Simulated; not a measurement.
# BH5N2: molecular dynamics, part 2 of 2

The plan is to follow the molecule's vibrations and see whether its bonds hold. The start is relaxed first. Runs: 150 steps of 1 fs under a Nosé-Hoover thermostat at 1000 K; 40 steps of 3 fs under a Nosé-Hoover thermostat at 50 K. SMILES of the start: NBN.

RKS PBE/def2-mTZVP. The steps go on from the part before.

### Step 8. What the atoms did

The trajectory, every 3 steps (energies from step 0):

```
time (fs)  T (K)  potential energy change (meV/atom)  conserved energy change (meV/atom)
      0.0     50                                 0.0                                0.00
      9.0    483                               -73.1                              -29.00
     18.0    532                               -44.2                               14.11
     27.0  12618                               440.5                             1836.10
     36.0   9406                               735.8                             7198.80
     45.0   1771                               718.7                             7198.52
     54.0    575                               709.8                             7200.62
     63.0    234                               713.7                             7207.75
     72.0    136                               713.8                             7211.78
     81.0     86                               704.6                             7205.25
     90.0     49                               698.0                             7199.04
     99.0     28                               700.3                             7201.53
    108.0     23                               701.0                             7202.85
    117.0     15                               702.7                             7204.53
    120.0     12                               702.9                             7204.62
```

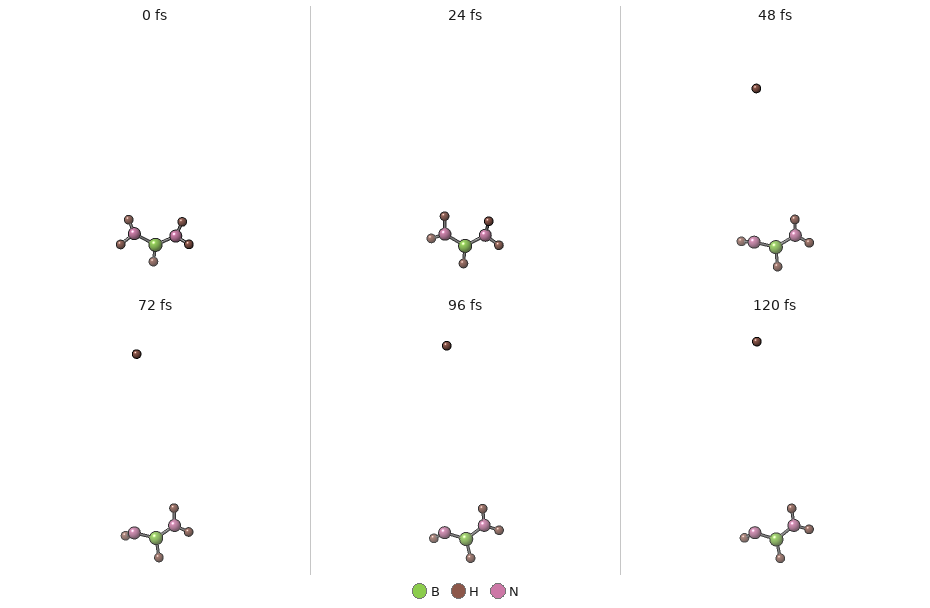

The system at six times, viewed from a chosen angle. Sticks join atoms within a bonding distance in each frame.

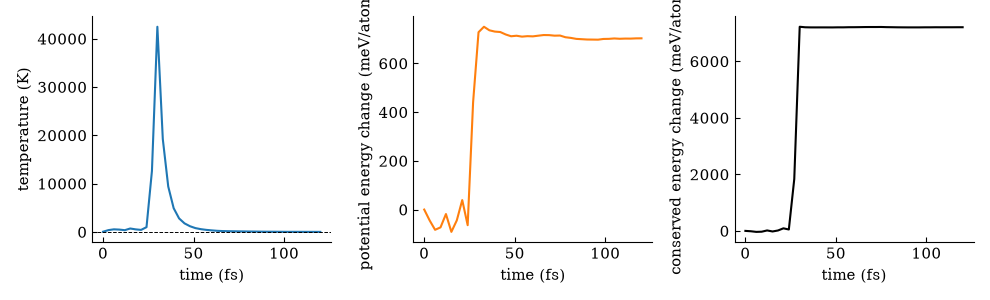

Time series of the run, each on its own scale. The dashed line is the set temperature.

Bonds that form or break, judged by distance (formed within 1.15 times the sum of covalent radii and held on average over 12 fs, broken when stretched by half; pairs already stretched at the start don't count as bonds):

```
time (fs)   bond   event
     30.0  N6–H8  breaks
```

### Step 9. Frames from the trajectory

Extended XYZ, with forces in eV/Å:

```xyz
8
time_fs=15.0 T=712 dE=-0.7328
B    -0.016   -0.269   -0.241    1.218   -0.351    2.454
H     0.026   -0.790    0.885   -0.139   -0.174   -0.699
N     1.286    0.047   -0.743   -2.168   -0.038   -0.971
H     2.052   -0.055   -0.140    1.378   -0.181    0.943
H     1.413    0.746   -1.452    0.325    0.360   -0.548
N    -1.271    0.158   -0.669   -2.066   -1.301    0.826
H    -2.179   -0.314   -0.315    2.050    1.128   -0.832
H    -1.351    0.576   -1.565   -0.598    0.557   -1.172
8
time_fs=30.0 T=42470 dE=5.8236
B    -0.013   -0.227   -0.086    2.435   -1.438   -0.515
H    -0.002   -1.041    0.942    0.040    0.916   -0.817
N     1.254    0.054   -0.797   -2.296   -0.842    1.963
H     2.052   -0.306   -0.308    0.958    0.460   -0.238
H     1.271    0.833   -1.430    0.519    0.223   -0.495
N    -1.228    0.044   -0.566   -3.443    0.050    0.207
H    -2.181   -0.440   -0.506    1.752    0.845   -0.386
H    -1.354    2.156   -3.629    0.035   -0.214    0.280
8
time_fs=45.0 T=1771 dE=5.7495
B     0.076   -0.297   -0.084   -1.643   -1.186    0.498
H     0.170   -0.992    0.964    0.126    0.232   -0.228
N     1.234    0.062   -0.762    1.702    0.565   -0.431
H     2.196   -0.155   -0.409   -1.236    0.357   -0.370
H     1.224    0.699   -1.574    0.051   -0.462    0.429
N    -1.287   -0.120   -0.277   -0.035    0.364   -0.087
H    -2.193   -0.574   -0.498    1.034    0.132    0.188
H    -1.473    5.131   -7.940    0.001   -0.001    0.001
8
time_fs=60.0 T=323 dE=5.6873
B     0.078   -0.393   -0.079   -0.185    0.532    0.270
H     0.320   -0.953    0.994   -0.084   -0.174   -0.037
N     1.222    0.081   -0.750   -1.487    1.089   -2.436
H     2.130   -0.023   -0.402    1.662   -0.391    0.812
H     1.245    0.577   -1.695   -0.396   -0.833    1.597
N    -1.299   -0.107   -0.205    1.125    0.449   -0.064
H    -1.955   -0.825   -0.466   -0.636   -0.670   -0.142
H    -1.504    5.933   -9.102    0.000   -0.001    0.000
8
time_fs=75.0 T=117 dE=5.7145
B     0.076   -0.393   -0.037    0.786    0.036   -0.070
H     0.294   -1.106    0.935    0.075   -0.042    0.142
N     1.196    0.091   -0.756    2.384   -1.295    2.859
H     2.222   -0.085   -0.424   -2.521    0.360   -0.901
H     1.121    0.512   -1.633   -0.072    0.946   -1.849
N    -1.273   -0.116   -0.204   -0.056    0.433   -0.162
H    -1.863   -0.932   -0.320   -0.596   -0.438   -0.020
H    -1.517    6.288   -9.618    0.000    0.000    0.000
8
time_fs=90.0 T=49 dE=5.5838
B     0.097   -0.408   -0.002   -0.579   -0.136   -0.229
H     0.362   -1.120    0.950    0.050   -0.045    0.165
N     1.194    0.102   -0.744   -1.755    0.932   -1.074
H     2.117   -0.197   -0.568    1.354   -0.293    0.131
H     1.037    0.588   -1.658    0.319   -0.566    0.924
N    -1.271   -0.130   -0.223    1.021    0.694    0.091
H    -1.963   -0.863   -0.165   -0.409   -0.585   -0.009
H    -1.524    6.483   -9.900    0.000    0.000    0.000
8
time_fs=105.0 T=24 dE=5.6187
B     0.093   -0.445    0.009    0.197    0.293    0.097
H     0.395   -1.089    1.001   -0.033   -0.112   -0.028
N     1.165    0.118   -0.742    2.207   -1.345    1.379
H     2.173   -0.219   -0.608   -1.860    0.651   -0.164
H     1.030    0.528   -1.633   -0.285    0.595   -1.276
N    -1.248   -0.122   -0.226    0.176    0.286   -0.013
H    -1.927   -0.873   -0.135   -0.402   -0.368    0.005
H    -1.527    6.601  -10.073    0.000    0.000    0.000
8
time_fs=120.0 T=12 dE=5.6230
B     0.101   -0.438    0.026    0.026   -0.058   -0.126
H     0.382   -1.165    0.973    0.015    0.129   -0.019
N     1.166    0.105   -0.741   -2.161    1.192   -1.928
H     2.109   -0.106   -0.617    1.969   -0.557    0.367
H     0.973    0.538   -1.698    0.256   -0.647    1.624
N    -1.244   -0.123   -0.221    0.145    0.203    0.063
H    -1.926   -0.881   -0.176   -0.250   -0.260    0.018
H    -1.529    6.679  -10.188    0.000    0.000    0.000
```

Reading of run 2. The run blows up, reaching 42470 K, so it describes no real motion.

### Step 10. What came out

What follows sums up all 2 parts.

| quantity | value |
| --- | --- |
| relaxation of the start | 11 moves, 2.439 eV lower |
| run 1: length | 150 steps of 1 fs |
| run 1: temperature, first and last step | 1000 and 739 K |
| run 1: temperature, second half | mean 919 K, from 400 to 1525 K |
| run 1: potential energy, second half | +92 meV/atom from this run's first step |
| run 1: largest change of the conserved energy | 6.24 meV/atom |
| run 1: bonds formed or broken | 0 |
| run 2: length | 40 steps of 3 fs |
| run 2: temperature, first and last step | 50 and 12 K |
| run 2: temperature, second half | mean 84 K, from 12 to 323 K |
| run 2: potential energy, second half | +705 meV/atom from this run's first step |
| run 2: largest change of the conserved energy | 7221.40 meV/atom |
| run 2: bonds formed or broken | 1 |

**Reading.** Mean temperatures of the second halves: 919 K, none that means anything (unstable run). Bonds changed in run 2 (an artefact of the unstable or too long step). Averages from a run of 120 fs with 8 atoms are rough. The nuclei move classically, without zero-point motion, which matters most for hydrogen.

Wall-clock times with 8 atoms in the input: PBE/def2-mTZVP relaxation, 21 s; PBE/def2-mTZVP dynamics (2 runs), 64 s to 3.8 min each. They ran on one thread of Arm Neoverse V1. Launch command: `dft run input.yaml --threads 1 --pin off --max-ram 2048MiB --backend cpu --events-out ev --progress --plain --runs-dir out`. This isn't a like-for-like benchmark. The hosts were shared, so the times are rough. The program was a development build.
